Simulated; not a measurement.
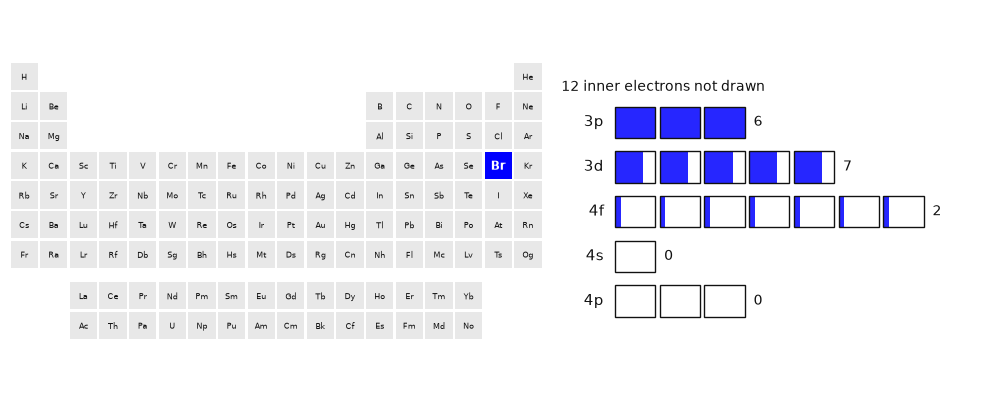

*Left, the place of bromine in the periodic table; right, the outer shells as the input fills them: a box for each of the 2l + 1 orbitals, shaded by the share of the shell that is filled, with the electron count at the right.*

**Atomic calculation, with input and output: Br⁸⁺**

The Br⁸⁺ ion in the configuration [Ar] 3d7 4f2 (3d3/2: 4, 3d5/2: 3, 4f5/2: 2). Computed at this level: Dirac Kohn-Sham, BLYP, spin-unpolarised, spherical densities, finite nucleus (the in-house radial solver).

### Input
```
Z 35
configuration [Ar] 3d7 4f2 4s0 4p0
relativity Dirac
functional b88,lyp
spin unpolarised
j_filling energy
nucleus finite rms 4.1629 fm
c 137.035999084
```

Energies in input and log are in hartree, lengths in bohr (the nuclear radius in fm).

Launched within a batch (the task file carries these settings):
```bash
python <driver script> task.json out
```

### The program's output
```
1s1/2   1   2.0000        -496.93160219
2s1/2   1   2.0000         -71.22136167
2p1/2   1   2.0000         -64.91322527
2p3/2   1   4.0000         -63.16383223
3s1/2   1   2.0000         -15.50691706
3p1/2   1   2.0000         -13.30034637
3p3/2   1   4.0000         -13.02230757
3d3/2   1   4.0000          -9.22262543
3d5/2   1   3.0000          -9.17394194
4f5/2   1   2.0000          -2.57075859
4f7/2   1   0.0000          -2.57009198
4s1/2   1   0.0000          -5.41531772
4p1/2   1   0.0000          -4.73062861
4p3/2   1   0.0000          -4.67439045
Etot -2574.427722685501
Ekin 2641.141190660701
Encl -6031.523196057858
Eh 901.8415178239395
Exc -85.88723511228363
err 4.850793594712838e-10
it 16
```

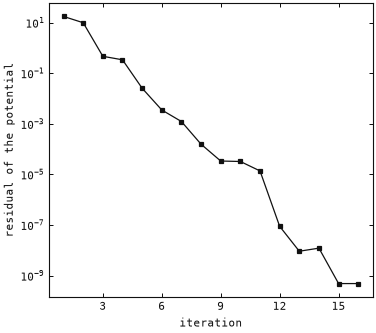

*Convergence: residual of the potential against the iteration.*

The residual falls almost steadily, with no more than small rises or pauses. It goes from 18 to 4.8×10⁻¹⁰ in 16 steps.

### Orbitals

| orbital | occupation | energy (eV) | ⟨r⟩ (bohr) | outer maximum (bohr) |
| --- | --- | --- | --- | --- |
| 1s | 2 | −13522.2 | 0.04275 | 0.0279 |
| 2s | 2 | −1938.0 | 0.1891 | 0.159 |
| 2p1/2 | 2 | −1766.4 | 0.1625 | 0.125 |
| 2p3/2 | 4 | −1718.8 | 0.1664 | 0.128 |
| 3s | 2 | −421.965 | 0.5330 | 0.476 |
| 3p1/2 | 2 | −361.921 | 0.5316 | 0.465 |
| 3p3/2 | 4 | −354.355 | 0.5405 | 0.473 |
| 3d3/2 | 4 | −250.960 | 0.5247 | 0.408 |
| 3d5/2 | 3 | −249.636 | 0.5275 | 0.410 |
| 4s | 0 | −147.358 | 1.256 | 1.18 |
| 4p1/2 | 0 | −128.727 | 1.327 | 1.24 |
| 4p3/2 | 0 | −127.197 | 1.342 | 1.25 |
| 4f5/2 | 2 | −69.954 | 1.730 | 1.52 |
| 4f7/2 | 0 | −69.936 | 1.731 | 1.52 |

### Slater integrals of the outer shells (hartree)

| integral | value |
| --- | --- |
| F0(4f5/2,4f5/2) | 0.5218 |
| F2(4f5/2,4f5/2) | 0.2787 |
| F4(4f5/2,4f5/2) | 0.1827 |
| F6(4f5/2,4f5/2) | 0.1340 |
| F0(4f5/2,3d5/2) | 0.6628 |
| F2(4f5/2,3d5/2) | 0.1329 |
| F4(4f5/2,3d5/2) | 0.0572 |
| G1(4f5/2,3d5/2) | 0.0819 |
| G3(4f5/2,3d5/2) | 0.0474 |
| G5(4f5/2,3d5/2) | 0.0326 |
| F0(4f5/2,3d3/2) | 0.6629 |
| F2(4f5/2,3d3/2) | 0.1319 |
| F4(4f5/2,3d3/2) | 0.0566 |
| G1(4f5/2,3d3/2) | 0.0809 |
| G3(4f5/2,3d3/2) | 0.0469 |
| G5(4f5/2,3d3/2) | 0.0322 |
| F0(4f5/2,3p3/2) | 0.6633 |
| F2(4f5/2,3p3/2) | 0.1400 |
| G2(4f5/2,3p3/2) | 0.0592 |
| G4(4f5/2,3p3/2) | 0.0386 |

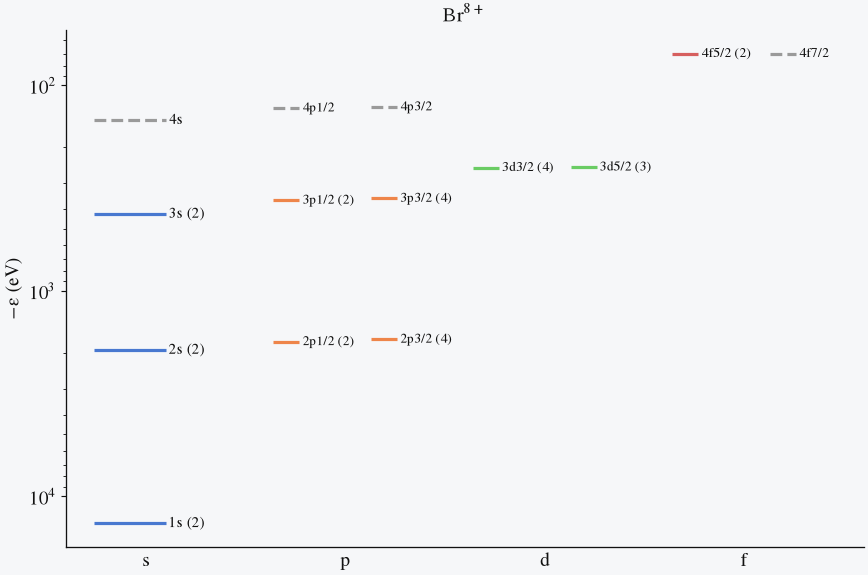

*The occupied levels and a few empty ones, on a logarithmic scale of binding energy, are drawn by angular momentum (occupations in brackets, the lower j at the left of each column, empty levels dashed).*

The highest occupied level is 4f5/2 at −70.0 eV. The highest 6 occupied levels, from the top down, are 4f5/2 (−70.0 eV), 3d5/2 (−249.6 eV), 3d3/2 (−251.0 eV), 3p3/2 (−354.4 eV), 3p1/2 (−361.9 eV), 3s (−422.0 eV). The lowest empty level drawn is 4s at −147.4 eV, below the highest occupied one, so this filling isn't the aufbau one. Spin-orbit splittings: 4f 0.0181 eV, 4p 1.53 eV, 3d 1.32 eV, 3p 7.57 eV. The order isn't aufbau: the empty 4s, 4p1/2 and 4p3/2 levels lie under the highest occupied one.

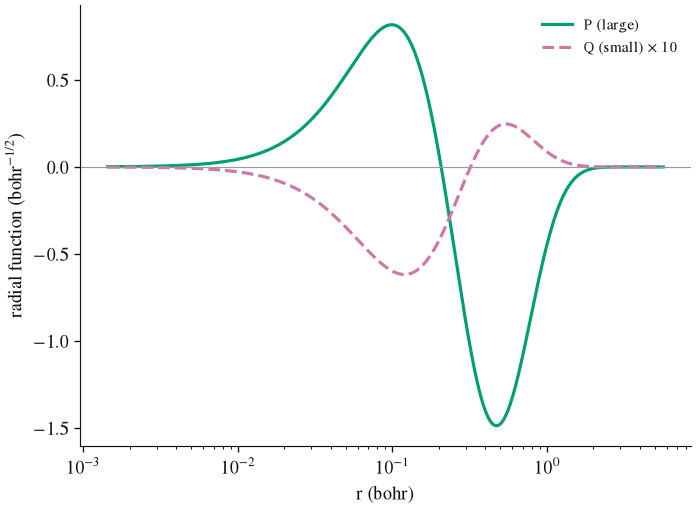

*The large and small radial components of one occupied spinor.*

It is 3p3/2. The spinor has κ = −2: the large component has l = 1 and 1 radial node (r = 0.208 bohr), the small one has l = 2. The small component carries 0.076 % of the norm; ⟨r⟩ = 0.540 bohr and the eigenvalue is −354.4 eV. The nodes of P give n − l − 1 and its extent picks the shell; Q has as many nodes as P for κ < 0 and one more for κ > 0.

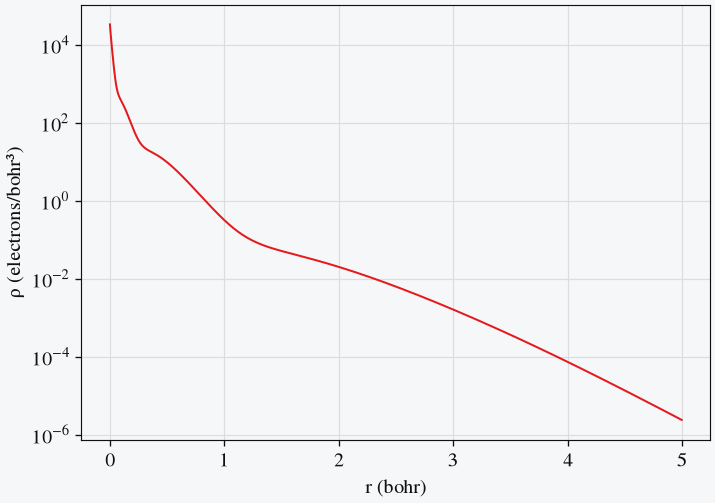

*The electron density ρ(r) on a logarithmic scale.*

The density falls from 33000 electrons/bohr³ at the inner end (r = 0.0014 bohr) to 0.001 at r = 3.16 bohr, a common measure of the size of an atom or ion. The highest occupied orbital, 4f5/2 (⟨r⟩ = 1.73 bohr, −70.0 eV), is also the most diffuse and sets the fall-off far out: over the last part drawn ln ρ falls by 3.4 per bohr, against 2√(−2ε) = 4.5 for the pure exponential. The steps in the slope mark the shells; the radial density has its minima at 0.062 and 0.29 bohr.

### Key numbers

```
                       quantity                      value
                        outcome                  converged
                   total energy         −2574.4277 hartree
                 kinetic energy          2641.1412 hartree
        electron–nucleus energy         −6031.5232 hartree
                 Hartree energy         901.841518 hartree
    exchange–correlation energy         −85.887235 hartree
radius at density 0.001 e/bohr³                  3.16 bohr
                 SCF iterations                         16
                       hardware  1 CPU thread, shared host
```

Run time: the run behind this took 0.14 s of wall time on one thread (processor not recorded).
